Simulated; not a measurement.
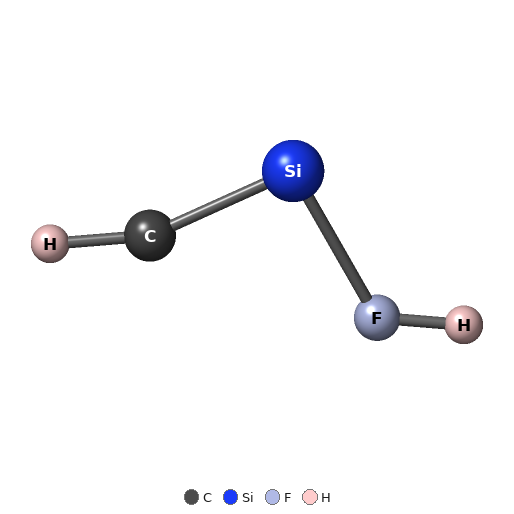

The species has charge +1 and is a spin singlet. Computed geometry: PBE0-D4/def2-TZVP optimisation. No frequency run is at hand to confirm it as a minimum. Method: RKS PBE0-D4/def2-TZVPP.

Computed properties:

The species is CH2FSi(+).
- HOMO energy (Kohn–Sham orbital): −13.14 eV
- LUMO energy (Kohn–Sham orbital): −10.70 eV
- HOMO–LUMO gap: 2.45 eV

Timing: the PBE0-D4/def2-TZVPP run behind this (5 atoms in its input) needed 1.9 s (wall time) on 2 threads of Arm Neoverse V2. The host was shared with other jobs. The program was a development build.
